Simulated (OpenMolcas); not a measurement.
# FO2 (15499-23-7): an attempt with OpenMolcas

Wanted: the energy of FO2 (15499-23-7).

The results are computed with OpenMolcas 26.06.

## 1. The structure to begin with

The species is FO2 (3 atoms), typed as a doublet with charge 0. As SMILES, `[O]OF`. The shape is that of a GFN2-xTB optimisation.

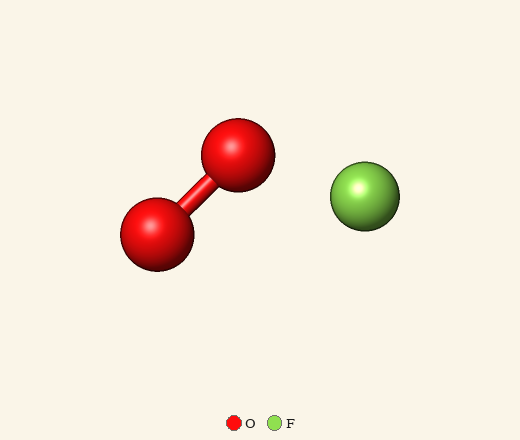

The structure, seen from a chosen angle (oxygen red, fluorine green).

## 2. The run

Input file test.inp:

```
* FO2 Kohn-Sham DFT

&GATEWAY
 Coord
 3
 angstrom
 O        0.949760      -0.292600       0.491570
 O        0.124690       0.486900       0.122000
 F       -1.074440      -0.194290      -0.613560
 Basis=ANO-S-VDZP
 Group=xy
 RICD
 aCD

&SEWARD

&FFPT
 Dipole
 Y 0.005

&SCF
 UHF
 Spin=2
 KSDFT=HYB_MGGA_XC_R2SCANH
 PrOrbitals=1 1
```

Started as:

```
$ export MOLCAS_MEM=1860
$ pymolcas test.inp > test.log
```

The log of the run:

```text
--- Start Module: gateway ---

                                              &GATEWAY

                       available to each process: 1.9 GB of memory, 1 thread

 Symmetry operators do not match the geometry
--- Stop Module: gateway /rc=_RC_INPUT_ERROR_ ---

.####################.
.# User input error #.
.####################.

    Timing: Wall=0.03 User=0.01 System=0.02
```

It took 0.24 s on 1 thread of Intel Xeon 6975P-C (Granite Rapids), shared host.

## 3. Reading the log

The input was rejected.

The log says `Stop Module: gateway /rc=_RC_INPUT_ERROR_`. Cause: wrong point group.
